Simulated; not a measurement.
# Pair distribution of amorphous 37SnO₂–33ZnO–30In₂O₃ (mol %)

Amorphous 37SnO₂–33ZnO–30In₂O₃ (mol %) at 6.27 g/cm³. 98 atoms were melted at 5000 K with the pair potential of Pedone and co-workers (2006) and cooled to 300 K at 100 K/ps; then In took the place of Sc. After that cell and atoms were relaxed with PBE. g(r) compares the number of pairs at each distance with that of a uniform spread of atoms, here smoothed by 0.07 Å. Other pairs aren't drawn.

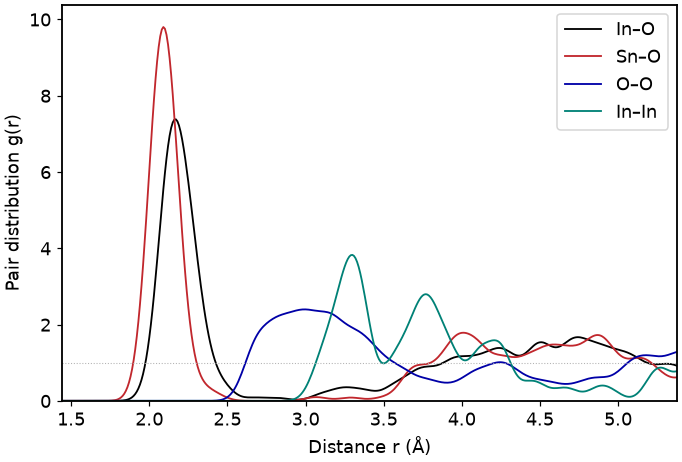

The In–O bonds average 2.22 Å, with a spread of 0.12 Å. Any cutoff between 2.83 and 3.08 Å counts the same neighbours: 5.72 for each In atom on average. The Sn–O bonds average 2.11 Å, with a spread of 0.08 Å, and no Sn–O pair lies between 2.43 and 3.07 Å, so neighbours can be counted without a choice of cutoff: 5.82 for each Sn atom on average. The curves end at 5.4 Å, half the width of the periodic box.

Unless a measurement is named, the values are calculated.

Cost of the run (cell relaxation, PBE, Zn10In18Sn11O59, 98 atoms, k-mesh 1×1×1, cutoff 420 eV): 3.4 min of wall time on 4 threads of Arm Neoverse V2, shared host.
